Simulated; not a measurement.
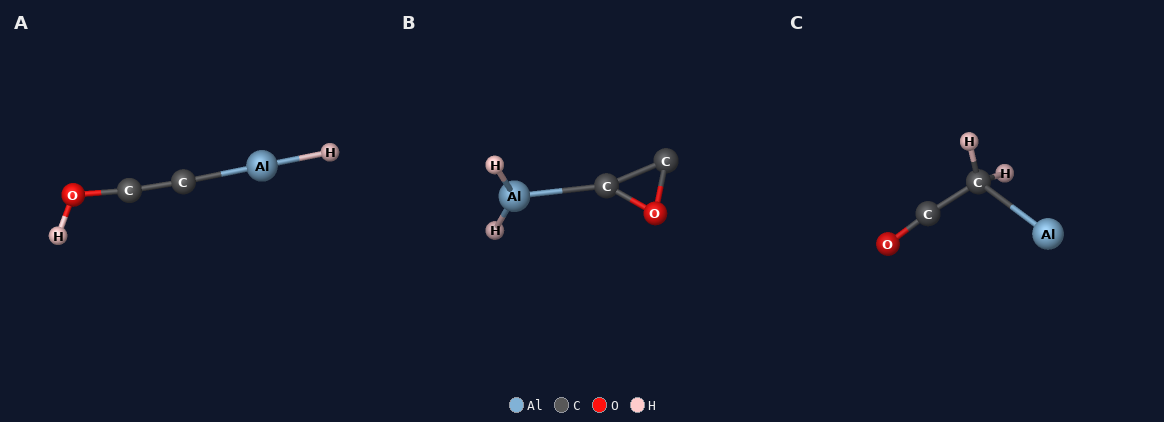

3 stationary structures of one formula. The species has charge +1 and is a spin singlet. Geometries: PBE0-D4/def2-TZVP. Electronic energies: ωB97M-V/def2-TZVPP, without zero-point energy. No frequency run is at hand to confirm each as a minimum.

**Rank them by energy, lowest first.**

C is lowest (Cs); A lies 42.6 kcal/mol above it, B lies 134.0 kcal/mol above it (Cs).

Cost: 3 timed runs behind this (wB97M-V/def2-TZVPP; inputs of 6 atoms) took 7 to 7.5 s of wall time each, on 2 threads of Arm Neoverse V1. The hosts were shared with other jobs. The program was a development build.
